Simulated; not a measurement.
# Li3Y: which structure is lowest, part 4 of 4

Aim: relax 2 candidate structures of Li3Y by the same steps and rank them by energy.

DFT PBE, scalar-relativistic, plane waves, PAW. The steps go on from the part before.

## Step 9: The relaxation (candidate B)

input.yaml

```yaml
crystal:
  lattice:
    - [4.5181320352, 0.0, 0.0]
    - [0.0, 4.5181320352, 0.0]
    - [0.0, 0.0, 4.471691944]
  atoms:
    - { symbol: Li, position: [0.0, 0.5, 0.5] }
    - { symbol: Li, position: [0.5, 0.0, 0.5] }
    - { symbol: Li, position: [0.5, 0.5, 0.0] }
    - { symbol: "Y", position: [0.0, 0.0, 0.0] }
basis:
  ecutwfc: 420
kpoints:
  mp_grid: { grid: [10, 10, 10] }
hamiltonian:
  xc: pbe
scf:
  occupations: { method: gaussian, width: 0.1 }
output:
  forces: true
  stress: true
  eigenvalues: true
relax:
  adjacent_minimum: "off"
  f_tol: 0.01
  max_steps: 80
  cell: { stress_tol: 0.05 }
```

Run with:

```sh
$ dft run input.yaml --threads 1 --pin off --max-ram 2560MiB --backend cpu --events-out ev --progress --plain --runs-dir out
```

The program printed:

```text
Warning: RAYON_NUM_THREADS=1 ignored (pool sized by the plan → 1); use --threads N
Engine: dft, aarch64-unknown-linux-gnu
Pseudopotentials: kind: paw
Pseudopotential: Li, paw, valence charge 3, recommended cutoff 420 eV (normal), Li.paw
Pseudopotential: Y, paw, valence charge 11, recommended cutoff 420 eV (normal), Y.paw
Functional definition: PBE
  parameter kappa = 0.804
  parameter beta = 0.06672455060314922
  exchange = pbe_x(kappa = kappa, mu = beta*pi^2/3)
  correlation = pbe_c(beta = beta)
Crystal: 4 atoms, lattice volume = 91.283 Å³
Basis set: ecut = 420 eV, 1791 PW (Γ), exchange–correlation on 64×64×60 points (8 copies of the dense FFT grid, shifted against one another)
Bands: 14, of which v1, the nominal top of the filled ones, is band 10 counted from 1 (9 counted from 0)
Symmetry: 16 space group operations
Space group: P4/mmm (ITA 123), of the structure as read, at distance tolerance 4.5e-5 Å
k-points: 126 of 1000
Non-local potential: Li, projectors of the file, l = 0: 3, l = 1: 2, l = 2: 1
Non-local potential: Y, projectors of the file, l = 0: 3, l = 1: 2, l = 2: 2, l = 3: 1
PAW form: soft (Blöchl's): semilocal exchange-correlation on the pseudo side does not see the compensation charge
PAW one-centre angular grid: Li, 110 points (default); XC on 64 Gauss nodes
PAW one-centre angular grid: Y, 590 points (default); XC on 64 Gauss nodes
Initial density: superposition of atomic densities (neutral atoms: chi_scale 0, normalization atom), corrected by the library's trained network
Initial wavefunctions: pseudopotential atomic-orbital guess
Functional: x = pbe(κ = 0.804, μ = 0.2195149727645171), c = pbe(β = 0.06672455060314922)
SCF iter   1: F=—  HF=-4461.762666 eV  |F-HF|=—  |Δ(HF+E_count)|=         —  Δρ=3.92e-3  dr2=1.53e-2  ethr=1.77e-3  ⟨swp⟩=4.4  Hψ=8213  notcnv=0
preconditioner: auto → Kerker (q_TF=auto, 2.118 Å⁻¹)  [metal: Δε(μ)=0.001 eV  Ē_g=2.408 eV  σ=0.100 eV  W_gap=0.01  n_scr=18 (ndim 8)  ℏωp=9.5 eV  f_vac=0.000  D(μ)=6.96/eV (n_scr^D=80)]
SCF iter   2: F=—  HF=-4461.761770 eV  |F-HF|=—  |Δ(HF+E_count)|=   8.96e-4  Δρ=2.56e-3  dr2=5.88e-3  ethr=7.67e-5  ⟨swp⟩=1.0  Hψ=2773  notcnv=0
SCF iter   3: F=—  HF=-4461.762207 eV  |F-HF|=—  |Δ(HF+E_count)|=   4.38e-4  Δρ=4.46e-4  dr2=2.44e-4  ethr=2.94e-5  ⟨swp⟩=2.0  Hψ=1967  notcnv=0
SCF iter   4: F=—  HF=-4461.762228 eV  |F-HF|=—  |Δ(HF+E_count)|=   2.03e-5  Δρ=1.20e-4  dr2=2.11e-5  ethr=1.22e-6  ⟨swp⟩=1.8  Hψ=2086  notcnv=0
SCF iter   5: F=—  HF=-4461.762218 eV  |F-HF|=—  |Δ(HF+E_count)|=   1.01e-5  Δρ=2.10e-5  dr2=2.91e-7  ethr=1.05e-7  ⟨swp⟩=2.0  Hψ=2164  notcnv=0
SCF iter   6: F=-4461.762218 eV  HF=-4461.762218 eV  |F-HF|=1.10e-9  |Δ(HF+E_count)|=   8.88e-8  Δρ=3.15e-6  dr2=9.23e-9  ethr=5.00e-10  ⟨swp⟩=5.1  Hψ=7598  notcnv=0
SCF 1 converged in 6 iterations: F = -4461.762218 eV  dr2 = 9.23e-9
relax step   1: F+E_penalty+E_count = -4461.76221771 eV  Δ(F+E_penalty+E_count) = +0.000e0 eV  max|allowed force component| = 3.772e-30 eV/Å  Δτ_max = 0.0000 Å  P = +1.731 GPa  Ω = 91.283 Å³  (6 SCF iters, dr2 threshold 1.00e-7 eV, accepted)
Crystal: 4 atoms, lattice volume = 98.669 Å³
Basis set: ecut = 420 eV, 1935 PW (Γ), exchange–correlation on 64×64×60 points (8 copies of the dense FFT grid, shifted against one another)
Initial density: handed on by an earlier stage of this run
Initial wavefunctions: those handed on with the density
iter 1 solved again at ethr=6.51e-6 eV; its pass at ethr=3.10e-3 eV (dr2=1.30e-3 eV) is discarded
SCF iter   1: F=—  HF=-4461.798113 eV  |F-HF|=—  |Δ(HF+E_count)|=         —  Δρ=1.14e-3  dr2=1.34e-3  ethr=6.51e-6  ⟨swp⟩=1.0  Hψ=10916  notcnv=0
preconditioner: auto → Kerker (q_TF=auto, 2.091 Å⁻¹)  [metal: Δε(μ)=0.001 eV  Ē_g=2.285 eV  σ=0.100 eV  W_gap=0.01  n_scr=18 (ndim 8)  ℏωp=9.2 eV  f_vac=0.000  D(μ)=6.99/eV (n_scr^D=80)]
SCF iter   2: F=—  HF=-4461.797914 eV  |F-HF|=—  |Δ(HF+E_count)|=   1.99e-4  Δρ=7.73e-4  dr2=6.15e-4  ethr=6.51e-6  ⟨swp⟩=1.0  Hψ=1764  notcnv=0
SCF iter   3: F=—  HF=-4461.797978 eV  |F-HF|=—  |Δ(HF+E_count)|=   6.36e-5  Δρ=1.11e-4  dr2=1.66e-5  ethr=3.07e-6  ⟨swp⟩=2.3  Hψ=2079  notcnv=0
SCF iter   4: F=—  HF=-4461.797988 eV  |F-HF|=—  |Δ(HF+E_count)|=   1.00e-5  Δρ=2.39e-5  dr2=4.91e-7  ethr=8.32e-8  ⟨swp⟩=2.1  Hψ=2262  notcnv=0
SCF iter   5: F=-4461.797988 eV  HF=-4461.797988 eV  |F-HF|=1.51e-9  |Δ(HF+E_count)|=   2.16e-7  Δρ=4.66e-6  dr2=3.10e-8  ethr=2.00e-9  ⟨swp⟩=5.1  Hψ=7031  notcnv=0
SCF 2 converged in 5 iterations: F = -4461.797988 eV  dr2 = 3.10e-8
relax step   2: F+E_penalty+E_count = -4461.79798785 eV  Δ(F+E_penalty+E_count) = -3.577e-2 eV  max|allowed force component| = 1.593e-30 eV/Å  Δτ_max = 0.0000 Å  P = -0.078 GPa  Ω = 98.669 Å³  energy of the carried Pulay correction = -1.025e-4 eV  (5 SCF iters, dr2 threshold 4.00e-7 eV, accepted)
Crystal: 4 atoms, lattice volume = 98.326 Å³
Basis set: ecut = 420 eV, 1919 PW (Γ), exchange–correlation on 64×64×60 points (8 copies of the dense FFT grid, shifted against one another)
iter 1 solved again at ethr=1.57e-8 eV; its pass at ethr=3.10e-3 eV (dr2=3.13e-6 eV) is discarded
SCF iter   1: F=—  HF=-4461.798074 eV  |F-HF|=—  |Δ(HF+E_count)|=         —  Δρ=4.93e-5  dr2=2.95e-6  ethr=1.57e-8  ⟨swp⟩=2.0  Hψ=10667  notcnv=0
preconditioner: auto → Kerker (q_TF=auto, 2.092 Å⁻¹)  [metal: Δε(μ)=0.002 eV  Ē_g=2.293 eV  σ=0.100 eV  W_gap=0.01  n_scr=18 (ndim 8)  ℏωp=9.2 eV  f_vac=0.000  D(μ)=6.98/eV (n_scr^D=80)]
SCF iter   2: F=—  HF=-4461.798085 eV  |F-HF|=—  |Δ(HF+E_count)|=   1.07e-5  Δρ=3.33e-5  dr2=1.23e-6  ethr=1.47e-8  ⟨swp⟩=2.0  Hψ=2192  notcnv=0
SCF iter   3: F=—  HF=-4461.798085 eV  |F-HF|=—  |Δ(HF+E_count)|=   1.03e-7  Δρ=6.32e-6  dr2=5.01e-8  ethr=6.13e-9  ⟨swp⟩=2.1  Hψ=2024  notcnv=0
SCF iter   4: F=-4461.798085 eV  HF=-4461.798085 eV  |F-HF|=2.89e-10  |Δ(HF+E_count)|=   4.70e-9  Δρ=1.09e-6  dr2=1.10e-9  ethr=8.55e-11  ⟨swp⟩=4.0  Hψ=5344  notcnv=0
SCF 3 converged in 4 iterations: F = -4461.798085 eV  dr2 = 1.10e-9
relax step   3: F+E_penalty+E_count = -4461.79808495 eV  Δ(F+E_penalty+E_count) = -9.710e-5 eV  max|allowed force component| = 3.240e-30 eV/Å  Δτ_max = 0.0000 Å  P = -0.006 GPa  Ω = 98.326 Å³  energy of the carried Pulay correction = -9.794e-5 eV  (4 SCF iters, dr2 threshold 1.71e-8 eV, accepted)
Basis set: ecut = 420 eV, 1919 PW (Γ), exchange–correlation on 64×64×64 points (8 copies of the dense FFT grid, shifted against one another)
Initial wavefunctions: pseudopotential atomic-orbital guess (no wavefunctions were taken with the density)
iter 1 solved again at ethr=3.20e-8 eV; its pass at ethr=3.10e-3 eV (dr2=6.41e-6 eV) is discarded
SCF iter   1: F=—  HF=-4461.798079 eV  |F-HF|=—  |Δ(HF+E_count)|=         —  Δρ=1.46e-4  dr2=4.84e-7  ethr=3.20e-8  ⟨swp⟩=3.3  Hψ=13931  notcnv=0
SCF iter   2: F=—  HF=-4461.798129 eV  |F-HF|=—  |Δ(HF+E_count)|=   4.97e-5  Δρ=7.37e-5  dr2=1.22e-7  ethr=2.42e-9  ⟨swp⟩=2.0  Hψ=3054  notcnv=0
SCF iter   3: F=—  HF=-4461.798161 eV  |F-HF|=—  |Δ(HF+E_count)|=   3.14e-5  Δρ=2.04e-6  dr2=1.78e-9  ethr=6.09e-10  ⟨swp⟩=2.0  Hψ=3087  notcnv=0
SCF iter   4: F=—  HF=-4461.798161 eV  |F-HF|=—  |Δ(HF+E_count)|=   1.64e-8  Δρ=6.67e-7  dr2=5.78e-10  ethr=8.91e-12  ⟨swp⟩=2.1  Hψ=2258  notcnv=0
SCF iter   5: F=—  HF=-4461.798161 eV  |F-HF|=—  |Δ(HF+E_count)|=  5.78e-10  Δρ=1.54e-7  dr2=6.52e-11  ethr=2.89e-12  ⟨swp⟩=2.2  Hψ=2263  notcnv=0
SCF iter   6: F=-4461.798161 eV  HF=-4461.798161 eV  |F-HF|=9.09e-13  |Δ(HF+E_count)|=  5.46e-12  Δρ=4.32e-8  dr2=3.04e-12  ethr=1.00e-12  ⟨swp⟩=3.6  Hψ=4969  notcnv=0
SCF 4 converged in 6 iterations: F = -4461.798161 eV  dr2 = 3.04e-12
relax step   4: F+E_penalty+E_count = -4461.79816057 eV  Δ(F+E_penalty+E_count) = -7.562e-5 eV  max|allowed force component| = 2.012e-30 eV/Å  Δτ_max = 0.0000 Å  P = -0.007 GPa  Ω = 98.326 Å³  stress off target by 1.18e-2 GPa  SCF on the basis re-selected at this cell (its energy is not comparable with the rows above)  (6 SCF iters)
basis re-selected at this cell: Δ(F+E_penalty+E_count) = -7.562e-5 eV, ΔP = -0.001 GPa vs the last step (what re-selecting the basis moved, of the pressure what is left beyond the Pulay correction that the steps carried, after the strain that the cell walked since its last selection, with what the two solves' SCF thresholds leave and, on support functions, any second-order correction that the steps lacked; it is no measure of the basis error at this ecutwfc). The dense FFT grid was sized anew with the basis: this SCF ran on 32×32×32 points, the steps before it on 32×32×30, so part of this shift can come from that change (see relax.cell in the input reference). This SCF's stress stands 1.18e-2 GPa from its target on what of the cell is left free (relax.cell.stress_tol is 5.00e-2 GPa) and its largest allowed force component is 2.01e-30 eV/Å (relax.f_tol is 1.00e-2 eV/Å): within both
SCF converged after 6 iterations
Free energy (F): -4461.798161 eV
Harris-Foulkes:  -4461.798161 eV  (|F-HF|=9.09e-13)
Internal energy: -4461.763238 eV  (E = F + TS)
E sigma→0 (E₀):  -4461.780699 eV
Entropy (-TS):   -0.034922 eV (-8.731 meV/atom)
Fermi energy:    3.583339 eV
--- Per-component energies (eV) ---
  E_band       = -439.870642
  E_kinetic    = 366.123105
  E_local      = -1178.066095  (includes V_loc(G=0)·N_el)
  E_nonlocal   = -49.927348
  E_hartree    = 374.374078
  E_xc         = -201.960202
  E_vxc        = -235.787279  (∫ρ·V_xc dr)
  E_paw        = -2888.290754  (= ΣΔE_a)
  E_vpaw       = -90.961258  (= ΣTr[D̂ρ^β])
  E_aug_tail   = 0.000050  (compensation charges beyond the density's cutoff)
  E_ewald      = -884.016074
  E_smearing   = -0.034922  (= −TS)
  E_closure    = 0.000000  (closes the sum)
  Σ components = -4461.798161   (vs F -4461.798161, Δ=0.00e0)
--- Forces (eV/Å), atoms counted from 1 ---
  atom   1  Li     0.00000000    -0.00000000     0.00000000
  atom   2  Li     0.00000000     0.00000000     0.00000000
  atom   3  Li     0.00000000     0.00000000     0.00000000
  atom   4  Y      0.00000000    -0.00000000     0.00000000
  max |Σ_I F_I| component: 4.57e-30 eV/Å
--- Stress (GPa, compression-positive) ---
       -0.011831       0.000000       0.000000
        0.000000      -0.011831       0.000000
        0.000000       0.000000       0.001723
  P = ⅓ Tr σ = -0.0073 GPa (-0.073 kbar)
--- Band table (eV; the first three rows and the last of 126) ---
  k-point 0: bands = ["-42.5261", "-42.5143", "-42.5103", "-39.9407", "-19.8793", "-19.8793", "-19.8753", "-0.2634", "3.6555", "3.6612", "5.1802", "5.1802", "5.2914", "5.6064"]
  k-point 1: bands = ["-42.5260", "-42.5144", "-42.5103", "-39.9406", "-19.8791", "-19.8791", "-19.8773", "-0.1963", "3.5707", "3.6508", "4.9402", "4.9402", "5.1940", "5.6171"]
  k-point 2: bands = ["-42.5255", "-42.5148", "-42.5103", "-39.9405", "-19.8825", "-19.8786", "-19.8786", "-0.0002", "3.2340", "3.6384", "4.6096", "4.6096", "5.1772", "5.6456"]
  k-point 125: bands = ["-42.5242", "-42.5131", "-42.5131", "-39.9392", "-19.8951", "-19.8951", "-19.8937", "3.4654", "3.4654", "3.4851", "3.8116", "3.8275", "3.8275", "3.8309"]
--- Relaxed structure (3 steps of the walk, 3 accepted, 1 SCFs on fresh bases) ---
  F+E_penalty+E_count = -4461.79816057 eV   max|allowed force component| = 2.012e-30 eV/Å   (the final SCF, on the basis selected at the relaxed cell)
  cell:  # Å, volume = 98.3255 Å³
    - [4.630126778043202, -8.213440134671627e-34, 0.0]
    - [-8.213440134671627e-34, 4.630126778043202, 0.0]
    - [0.0, 0.0, 4.586490672637047]
  atoms:
    - { symbol: Li, position: [3.9181999962513256e-36, 0.5, 0.5] }
    - { symbol: Li, position: [0.5, 1.3320839296684514e-36, 0.5] }
    - { symbol: Li, position: [0.5, 0.5, 0.0] }
    - { symbol: Y, position: [-1.3060666654171097e-36, 1.3320839296684465e-36, 0.0] }
```

Run time: 36 s. Hardware: 1 thread of Arm Neoverse V1, shared host; peak memory 0.46 GiB.

The steps of the relaxation:

```csv
step,E - E(step 1) (eV/cell),largest force component (eV/Å),pressure (GPa),volume (Å³)
1,0.0000,0.0000,1.73,91.28
2,-0.0358,0.0000,-0.08,98.67
3,-0.0359,0.0000,-0.01,98.33
4,-0.0359,0.0000,-0.01,98.33
```

Step 1 is the start. Step 4 repeats the geometry before it on a plane-wave basis chosen anew for that cell, so its energy need not be comparable with the rows above.

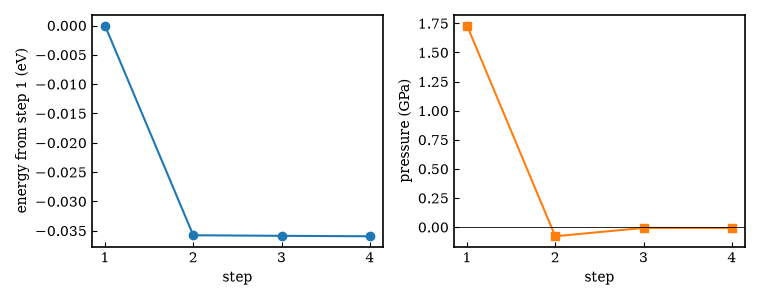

Energy and pressure along the relaxation.

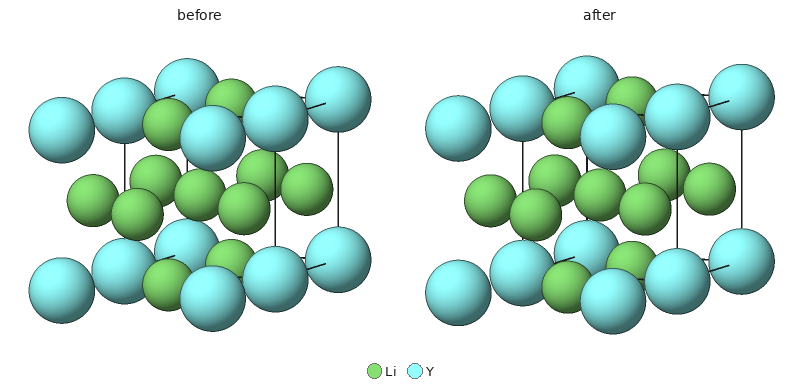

The structure before (left) and after (right) the relaxation, drawn at the same scale.

|  | before | after | change |
| --- | --- | --- | --- |
| a (Å) | 4.518 | 4.630 | +2.5 % |
| b (Å) | 4.518 | 4.630 | +2.5 % |
| c (Å) | 4.472 | 4.586 | +2.6 % |
| volume (Å³/atom) | 22.82 | 24.58 | +7.7 % |
| shortest distance (Å) | 3.178 | 3.259 | +2.5 % |
| space group (0.01 Å) | P4/mmm | P4/mmm | same |

Forces and stress were held to the start's 16 operations: a distortion of lower symmetry was not tested.

## Step 10: Changed: mp_grid.grid [7, 7, 7], accuracy high, ecutwfc left out

input.yaml, as its differences from that of step 9:

```diff
@@ -10,6 +10,4 @@
     - { symbol: "Y", position: [0.0, 0.0, 0.0] }
-basis:
-  ecutwfc: 420
 kpoints:
-  mp_grid: { grid: [10, 10, 10] }
+  mp_grid: { grid: [7, 7, 7] }
 hamiltonian:
@@ -20,4 +18,4 @@
   forces: true
+  eigenvalues: true
   stress: true
-  eigenvalues: true
 relax:
@@ -27 +25,2 @@
   cell: { stress_tol: 0.05 }
+accuracy: high
```

Run with:

```sh
$ dft run input.yaml --threads 1 --pin off --max-ram 2560MiB --backend cpu --events-out ev --progress --plain --runs-dir out
```

The program printed (excerpt; [...] marks lines left out):

```text
Warning: RAYON_NUM_THREADS=1 ignored (pool sized by the plan → 1); use --threads N
[...]
[... 4 set-up lines as earlier in the session ...]
[...]
Crystal: 4 atoms, lattice volume = 91.283 Å³
[...]
  cell:  # Å, volume = 98.3434 Å³
    - [4.629911077771063, -4.831435373336251e-35, 0.0]
    - [-4.831435373336251e-35, 4.629911077771063, 0.0]
    - [0.0, 0.0, 4.587752026892269]
  atoms:
    - { symbol: Li, position: [3.974137114391704e-36, 0.5, 0.5] }
    - { symbol: Li, position: [0.5, 1.3294822032433132e-36, 0.5] }
    - { symbol: Li, position: [0.5, 0.5, 0.0] }
    - { symbol: Y, position: [-1.4374538498863607e-36, 1.3398891089438476e-36, 0.0] }
```

Wall time 12 s (1 thread of Arm Neoverse V1, shared host); peak memory 0.37 GiB.

| run | ending | energy change | pressure (GPa) | gap (eV) | force (eV/Å) | cycles | time |
| --- | --- | --- | --- | --- | --- | --- | --- |
| step 9 | converged | 0 | 0.0 | 0.00 | 0.00 | - | 36 s |
| variant | converged | -0.1 meV/atom | 0.0 | 0.00 | 0.00 | - | 12 s |

Changing the k-point mesh and accuracy level hardly moves the energy: -0.1 meV/atom. Cost: 12 s against 36 s.

## Step 11: Relaxation repeated from the new cell (candidate B)

input.yaml, as its differences from that of step 9:

```diff
@@ -2,5 +2,5 @@
   lattice:
-    - [4.5181320352, 0.0, 0.0]
-    - [0.0, 4.5181320352, 0.0]
-    - [0.0, 0.0, 4.471691944]
+    - [4.630126778, 0.0, 0.0]
+    - [0.0, 4.630126778, 0.0]
+    - [0.0, 0.0, 4.5864906726]
   atoms:
@@ -22,2 +22,6 @@
   eigenvalues: true
+  write_density: true
+  write_potential: true
+  elf: true
+  volumetric_format: npy
 relax:
```

Run with:

```sh
$ dft run input.yaml --threads 1 --pin off --max-ram 2560MiB --backend cpu --events-out ev --progress --plain --runs-dir out
```

The program printed (excerpt; [...] marks lines left out):

```text
Warning: RAYON_NUM_THREADS=1 ignored (pool sized by the plan → 1); use --threads N
[...]
[... 4 set-up lines as earlier in the session ...]
[...]
Crystal: 4 atoms, lattice volume = 98.326 Å³
[...]
--- Relaxed structure (1 steps of the walk, 1 accepted, 1 SCFs on fresh bases) ---
  F+E_penalty+E_count = -4461.79816057 eV   max|allowed force component| = 3.835e-30 eV/Å   (the final SCF, on the basis selected at the relaxed cell)
  cell:  # Å, volume = 98.3255 Å³
    - [4.630126778, 0.0, 0.0]
    - [0.0, 4.630126778, 0.0]
    - [0.0, 0.0, 4.5864906726]
  atoms:
    - { symbol: Li, position: [0.0, 0.5, 0.5] }
    - { symbol: Li, position: [0.5, 0.0, 0.5] }
    - { symbol: Li, position: [0.5, 0.5, 0.0] }
    - { symbol: Y, position: [0.0, 0.0, 0.0] }
```

Wall time 26 s (1 thread of Arm Neoverse V1, shared host); peak memory 0.48 GiB.

The steps of the relaxation:

| step | E - E(step 1) (eV/cell) | largest force component (eV/Å) | pressure (GPa) | volume (Å³) |
| --- | --- | --- | --- | --- |
| 1 | 0.0000 | 0.0000 | -0.01 | 98.33 |
| 2 | 0.0000 | 0.0000 | -0.01 | 98.33 |

Step 1 is the start. Step 2 repeats the geometry before it on a plane-wave basis chosen anew for that cell, so its energy need not be comparable with the rows above.

|  | before | after | change |
| --- | --- | --- | --- |
| a (Å) | 4.630 | 4.630 | 0.0 % |
| b (Å) | 4.630 | 4.630 | 0.0 % |
| c (Å) | 4.586 | 4.586 | 0.0 % |
| volume (Å³/atom) | 24.58 | 24.58 | 0.0 % |
| shortest distance (Å) | 3.259 | 3.259 | 0.0 % |
| space group (0.01 Å) | P4/mmm | P4/mmm | same |

Forces and stress were held to the start's 16 operations: a distortion of lower symmetry was not tested.

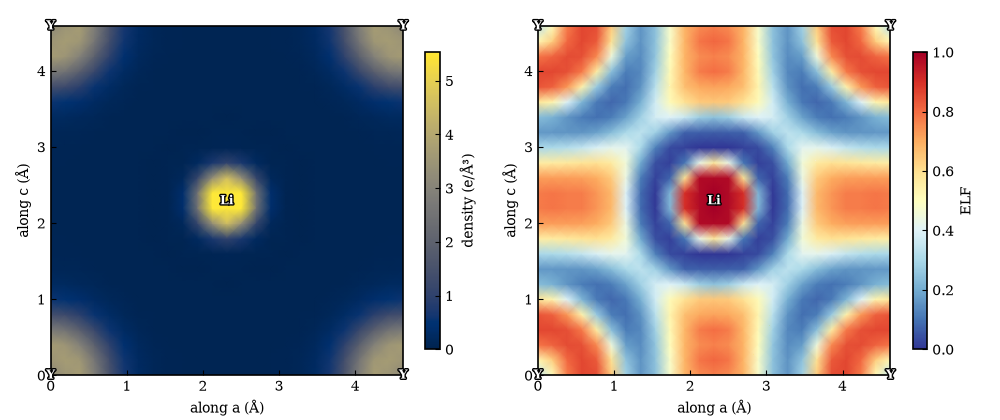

Density (left) and ELF (right) in a lattice plane of the grid's cell (edges 4.63 and 4.59 Å, at 0.000 of the third edge), which holds Li and Y. Only atoms in the plane are labelled; the density scale stops at 5.53 e/Å³. Both are smooth fields of the valence electrons: close to the nuclei they are not physical.

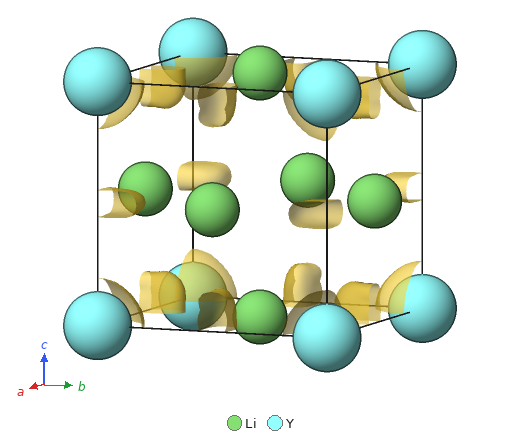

Surface of ELF = 0.74, drawn in one cell.

The highest ELF values outside the cores: 0.81 between the atoms, 2.1 Å from Li; 0.80 beside Li, off the lines to its neighbours, 1.7 Å from Li.

## Step 12: What came out

What follows sums up all 4 parts.

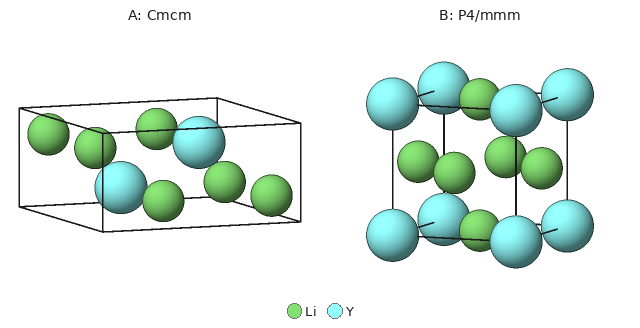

The relaxed structures, one cell each, at one scale.

Formation energies count from the elements, computed with the same settings in runs not shown here.

| candidate | start | space group at the end | atoms | volume (Å³/atom) | energy above the lowest (meV/atom) | gap on the mesh (eV) | formation energy (eV/atom) |
| --- | --- | --- | --- | --- | --- | --- | --- |
| A | YCd3 type (Cmcm, No. 63) | Cmcm | 8 | 23.49 | 0.0 | 0.00 | +0.100 |
| B | Cu3Pd type (P4/mmm, No. 123) | P4/mmm | 4 | 24.58 | 136.8 | 0.00 | +0.237 |

What this shows: The lowest is A, in Cmcm; B follows 137 meV/atom higher. The ranking holds among these candidates alone. The lowest formation energy here, +0.10 eV/atom, is positive, so the elements lie lower than the structures tried; another structure of the compound can lie lower.
